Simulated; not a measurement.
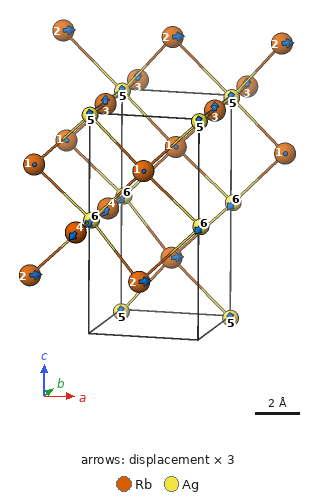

A relaxation of crystalline Rb2Ag (a generated structure, set up in P1) (coarse preliminary run). The starting structure is drawn; blue arrows show the displacements (the part carried along by the change of the cell is left out), 3 times their true length.

A ball-and-stick model of the cell of the calculation, seen slightly off an axis.

Method: DFT PBE, scalar-relativistic, plane waves, PAW.

The input:
```yaml
crystal:
  lattice:
    - [-5.1792224247, 0.0720646549, -0.015309683]
    - [-0.0219011828, -0.0885114757, -7.3513276832]
    - [0.1441293099, -10.3357488451, -0.1237451557]
  atoms:
    - { symbol: Rb, position: [0.4916664925, 0.0058548795, 0.7496965251] }
    - { symbol: Rb, position: [0.4642787563, -0.0148763547, 0.2495318476] }
    - { symbol: Rb, position: [1.0010965467, 0.4867638005, 0.9864997181] }
    - { symbol: Rb, position: [1.0199495051, 0.5165087891, 0.5110214507] }
    - { symbol: Ag, position: [1.0064594993, -0.0111166389, 0.9909534104] }
    - { symbol: Ag, position: [1.0165492002, 0.0168655245, 0.512297048] }
basis:
  ecutwfc: 420
kpoints:
  mp_grid: { grid: [4, 4, 2] }
hamiltonian:
  xc: pbe
scf:
  occupations: { method: gaussian, width: 0.2 }
  lower_state_search: "off"
output:
  forces: true
  stress: true
  eigenvalues: true
relax:
  adjacent_minimum: "off"
  f_tol: 0.025
  max_steps: 60
  cell: { stress_tol: 0.25 }
```

Launched with:
```bash
dft run input.yaml --threads 1 --pin off --max-ram 2048MiB --backend cpu --events-out ev --progress --plain --runs-dir out
```

**Describe the change and its energy.**

The largest move relative to the cell is that of Rb2, 0.21 Å along [3 1 0]. By element the largest moves are Rb 0.21 Å, Ag 0.17 Å. The drawn cell changes as follows: a 5.180 → 5.093 Å (−1.7 %), b 7.352 → 7.289 Å (−0.9 %), c 10.337 → 10.165 Å (−1.7 %), α 88.6° → 89.4°, β 91.6° → 90.3°, γ 89.7° → 89.8°; the volume changes by −4.1 %. Near-neighbour distances that change, for instance: Rb2–Ag5 3.930 → 3.611 Å, Rb2–Ag6 3.902 → 3.599 Å, Rb1–Ag6 3.426 → 3.572 Å, Rb1–Ag6 (another image) 3.713 → 3.606 Å. Bond angles that change, for instance: Rb1–Ag6–Rb2 171.2° → 179.1°, Ag5–Rb2–Ag6 97.9° → 90.1°, Ag5–Rb2–Ag6 172.9° → 179.7°. The space group, which depends on the tolerance, stays P1 (No. 1). After 3 accepted moves (4 points after the start) the energy has fallen by 9.9 meV per atom. Largest force component: 0.16 eV/Å at the start, 0.011 eV/Å at the end. The pressure goes from −0.11 to 0.03 GPa. At 1 point the geometry stayed and the basis and grid were re-selected for the new cell (energy shift of 0.1 meV per atom at most each time).

The PBE cell relaxation behind this (6 atoms in its input) took 2.1 min (wall time) on one thread of Intel Xeon Platinum 8259CL (Skylake/Cascade Lake), with a peak memory of 0.69 GiB. The host was shared with other jobs. The program was a development build.
